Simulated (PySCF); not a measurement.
# One shape, several levels: C2H2Cl2 (trans-1,2-dichloroethylene)

Aim: a comparison of 4 runs (B2PLYP/def2-SVPD, B3LYP/def2-SVPD, BLYP/def2-SVPD, revPBE/def2-SVPD) of C2H2Cl2 (trans-1,2-dichloroethylene). Input form: a Python script.

The calculation is run with PySCF 2.14.0.

1 further run of the same task is left out (set aside as unsound or not needed).

### 1 The system as given

C2H2Cl2: 6 atoms, total charge 0, spin state singlet. As SMILES, `Cl/C=C/Cl`. The coordinates come from a PBE0-D4/def2-TZVP relaxation.

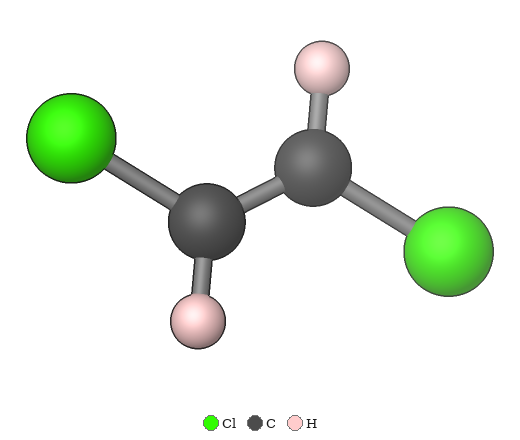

The structure, seen from a chosen angle (chlorine green, carbon dark grey, hydrogen pink).

### 2 The energy at B2PLYP/def2-SVPD (run 1)

File job.py:

```python
from pyscf import gto, dft, mp

mol = gto.Mole()
mol.atom = '''
Cl   1.726250  -0.267740   1.230110
C    0.613530  -0.235150  -0.073010
C   -0.613540   0.235140   0.072990
Cl  -1.726280   0.267740  -1.230080
H    0.994090  -0.624970  -1.007430
H   -0.994050   0.624960   1.007430
'''
mol.max_memory = 1860
mol.charge = 0
mol.spin = 0
mol.basis = 'def2-svpd'
mol.verbose = 4
mol.build()

myscf = dft.RKS(mol, xc='0.53*HF + 0.47*B88, 0.73*LYP')
myscf.conv_tol = 1e-10
myscf.grids.level = 5
myscf.kernel()
if not myscf.converged:
    myscf = myscf.newton().run(myscf.mo_coeff, myscf.mo_occ)

pt = mp.MP2(myscf, frozen=12).run()
etot = myscf.e_tot + 0.27 * pt.e_corr
print('PT2 part  %.8f' % (0.27 * pt.e_corr))
print('E(%s) = %.9f' % ('B2PLYP', etot))
```

Launch:

```bash
OMP_NUM_THREADS=1 python job.py
```

The log of the run:

```text
PySCF version 2.14.0

[... 74 lines left out ...]
converged SCF energy = -996.894851952799
[... 1 line left out ...]
******** <class 'pyscf.mp.mp2.RMP2'> ********
nocc = 12, nmo = 98
frozen orbitals 12
E(RMP2) = -997.593031368269  E_corr = -0.698179415470308
E(SCS-RMP2) = -997.573843455851  E_corr = -0.678991503052858
E_corr(same-spin) = -0.183258225590206
E_corr(oppo-spin) = -0.514921189880102
PT2 part  -0.18850844
E(B2PLYP) = -997.083360395
```

It took 21 s on 1 thread of Arm Neoverse V1, shared host; peak memory 0.58 GiB.

### 3 The energy at B3LYP/def2-SVPD (run 2)

File input.py:

```python
from pyscf import gto, dft

molecule = gto.M(
    atom='''
Cl   1.726250  -0.267740   1.230110
C    0.613530  -0.235150  -0.073010
C   -0.613540   0.235140   0.072990
Cl  -1.726280   0.267740  -1.230080
H    0.994090  -0.624970  -1.007430
H   -0.994050   0.624960   1.007430
''',
    verbose=3,
    basis='def2-svpd',
    max_memory=1860,
    charge=0,
)

mf = dft.RKS(molecule, xc='b3lyp')
mf.grids.level = 5
mf.conv_tol = 1e-10
mf.kernel()
if not mf.converged:
    mf = mf.newton().run(mf.mo_coeff, mf.mo_occ)

etot = mf.e_tot
print('Final energy', etot)
```

Launch:

```bash
OMP_NUM_THREADS=1 python input.py
```

The log of the run:

```text
converged SCF energy = -997.483854417096
Final energy -997.4838544170956
```

Wall time 19 s (1 thread of Arm Neoverse V1, shared host); peak memory 0.58 GiB.

Run 3 isn't shown in full; the table further down has it.

### 4 The energy at revPBE/def2-SVPD (run 4)

File run.py:

```python
from pyscf import gto, dft

mol = gto.M(
    atom='''
Cl     3.262140    -0.505955     2.324571
C      1.159404    -0.444369    -0.137969
C     -1.159423     0.444350     0.137931
Cl    -3.262196     0.505955    -2.324514
H      1.878558    -1.181022    -1.903767
H     -1.878482     1.181003     1.903767
''',
    charge=0,
    basis='def2-svpd',
    spin=0,
    verbose=3,
    max_memory=1860,
    unit='bohr',
)

mf = dft.RKS(mol, xc='revpbe')
mf.conv_tol = 1e-10
mf.grids.level = 5
mf.kernel()
if not mf.converged:
    mf = mf.newton().run(mf.mo_coeff, mf.mo_occ)

etot = mf.e_tot
print('Final energy', etot)
```

Launch:

```bash
OMP_NUM_THREADS=1 python run.py
```

The log of the run:

```text
converged SCF energy = -997.268223695166
Final energy -997.2682236951664
```

It took 20 s on 1 thread of Arm Neoverse V1, shared host; peak memory 0.58 GiB.

### 5 Overview of the runs

```csv
run,level,frozen core orbitals,energy (Eh),dipole moment (D),HOMO energy (eV),LUMO energy (eV),wall time
1,B2PLYP/def2-SVPD,12,-997.083360,0.00,-8.41,0.68,21 s
2,B3LYP/def2-SVPD,–,-997.483854,0.00,-7.23,-0.95,19 s
3,BLYP/def2-SVPD,–,-997.413362,0.00,-6.12,-1.55,20 s
4,revPBE/def2-SVPD,–,-997.268224,0.00,-6.25,-1.62,20 s
```

### 6 Outcome

| quantity | value |
| --- | --- |
| run 4: total energy | -997.26822 Eh |
| run 4: dipole moment | 0.00 D |
| run 4: HOMO energy | -6.25 eV |
| run 4: LUMO energy | -1.62 eV |
| run 4: HOMO–LUMO gap | 4.64 eV |

In words: The HOMO–LUMO gap runs from 4.58 eV (BLYP/def2-SVPD) to 9.09 eV (B2PLYP/def2-SVPD). A double hybrid's value is that of its SCF part. Totals of different functionals can't be ranked against each other. All runs together took 79 s, the longest 21 s.
